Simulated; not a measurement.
# HfZnO3: what the fields show

Input

```
crystal:
  lattice:
    - [4.2114745649, 0.0, 0.0]
    - [0.0, 4.2114745649, 0.0]
    - [0.0, 0.0, 4.2114745649]
  atoms:
    - { symbol: Zn, position: [0.0, 0.0, 0.0] }
    - { symbol: Hf, position: [0.5, 0.5, 0.5] }
    - { symbol: O, position: [0.5, 0.5, 0.0] }
    - { symbol: O, position: [0.5, 0.0, 0.5] }
    - { symbol: O, position: [0.0, 0.5, 0.5] }
kpoints:
  mp_grid: { grid: [4, 4, 4] }
  band_path:
    path:
      - [0.0, 0.0, 0.0]
      - [0.0, 0.5, 0.0]
      - [0.5, 0.5, 0.0]
      - [0.5, 0.5, 0.5]
      - [-0.015625, -0.5, -0.5]
      - [-0.027344, 0.0, 0.0]
    npoints: 1
hamiltonian:
  xc: hse06
scf:
  occupations: { method: fermi_dirac, width: 0.02 }
  n_extra_bands: 5
output:
  forces: true
  stress: true
  eigenvalues: true
  write_density: true
  write_potential: true
  elf: true
  volumetric_format: npy
```

Launched as:

```sh
dft run input.yaml --threads 4 --pin off --max-ram 4608MiB --backend cpu --events-out ev --progress --plain --runs-dir out
```

Below, planes, directions and counts refer to the conventional cell (a = 4.21 Å, b = 4.21 Å, c = 4.21 Å, α = 90.00°, β = 90.00°, γ = 90.00°).

Space group Pm-3m; started from the cubic perovskite prototype, which need not be the ambient phase; changed on purpose from its base cell (hydrostatic strain +4.0%); computed pressure about −16 GPa in this cell.

Level of theory: DFT, HSE06, plane waves, PAW.

In a PAW calculation such maps are meaningful between the atoms, not at the nuclei.

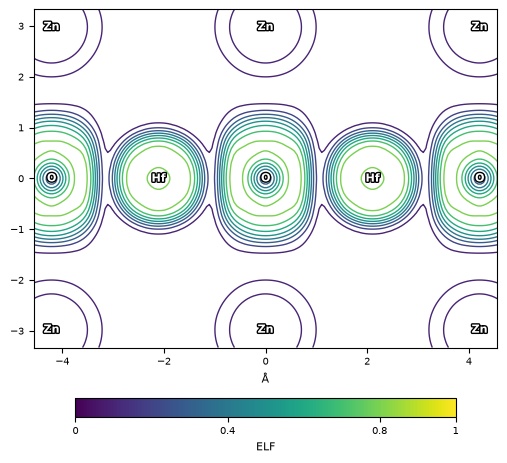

Figure 1. Electron localisation function on the (101) plane of the conventional cell.

Interpret the plot.

The section cuts through Zn, Hf and O sites. Hf–O (2.11 Å): the ELF peaks at about 0.85 in the valence shell of O, 0.6 Å from its nucleus, and drops to about 0.15 between the two atoms: no localised pair shows between them. Zn–O (2.98 Å): the ELF is about 0.10 at the midpoint; no shared electron pair shows on this line. The features right at Hf lie inside the PAW spheres, where the map follows smoothed inner orbitals and isn't to be read closely.

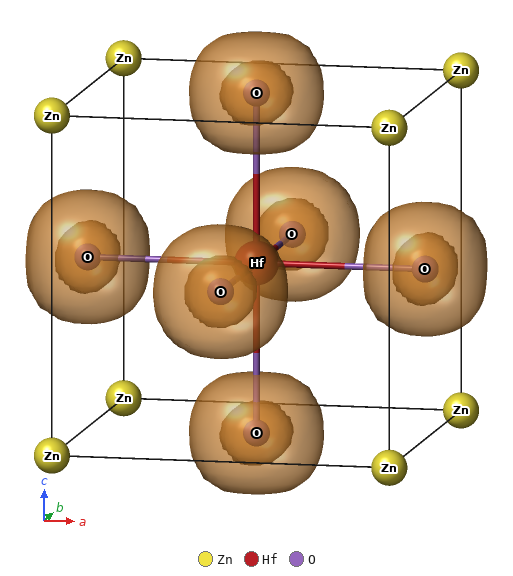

Figure 2. Isosurface of the ELF at 0.75 (orange), seen slightly off an axis. Only the valence region is drawn (cores and ρ < 0.01 e/Å³ removed). Sticks mark near contacts.

What do the ELF domains correspond to?

The surface consists of three regions wrapped around O (the valence shell of each), counted in one cell of 5 atoms. Any copies at cell faces, edges or corners count once.

Run time: the HSE06 single point behind this (5 atoms in its input) needed 32 s (wall time) on 4 threads of Arm Neoverse V2, with a peak memory of 1.3 GiB. The host was shared, and the program was a development build.
